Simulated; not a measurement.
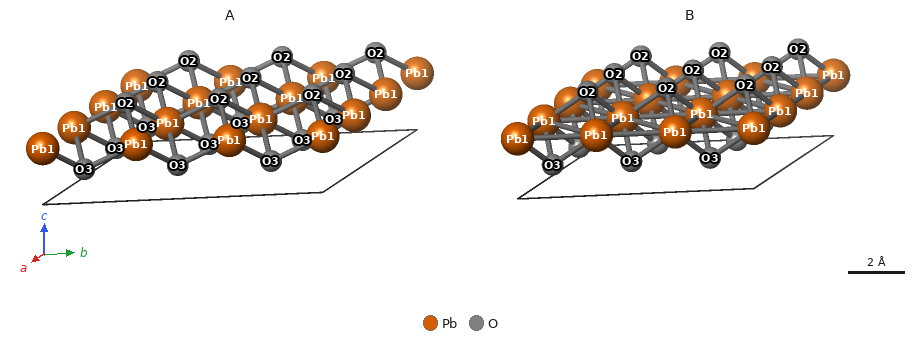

Two geometries of a slab of composition PbO$_{2}$ (coarse preliminary run), drawn at one scale. One is the start of a relaxation, the other its converged end. A ball-and-stick model of the 3 × 3 repeat of the cell, outlined in the plane, without the vacuum, seen slightly off an axis.

Theory: DFT PBE+D3(BJ), scalar-relativistic, plane waves, PAW. Set-up: plane-wave cutoff 420 eV; k-point mesh 9 × 9 × 1; occupations gaussian; smearing width 0.1 eV; no spin polarisation; cell and atoms relaxed; force threshold 0.05 eV/Å; at most 80 steps.

Question: Which geometry has the lower energy?

Answer: Structure A is the relaxed one. After 9 accepted moves (12 points after the start) the energy has fallen by 2.922 eV per cell of the calculation. The largest force component goes from 2.6 to 0.0006 eV/Å. At 3 points the geometry stayed and the basis and grid were re-selected for the new cell (energy shift of 0.258 eV per cell of the calculation at most each time). The largest moves relative to the cell and the layer's centre, 0.15 Å, are those of O2 and O3. O3 goes along the normal (+c). Pb stays in place. In the plane the drawn cell goes a 8.605 → 10.197 Å (+18.5 %), b 8.605 → 10.197 Å (+18.5 %). Near-neighbour distances that change, for instance: Pb1–Pb1 2.868 → 3.399 Å, Pb1–O2 2.055 → 2.234 Å. Bond angles that change, for instance: O2–Pb1–O3 91.5° → 80.9°, Pb1–O2–Pb1 88.5° → 99.1°, O2–Pb1–O2 88.5° → 99.1°. The run took about 60 core-seconds on a shared host.
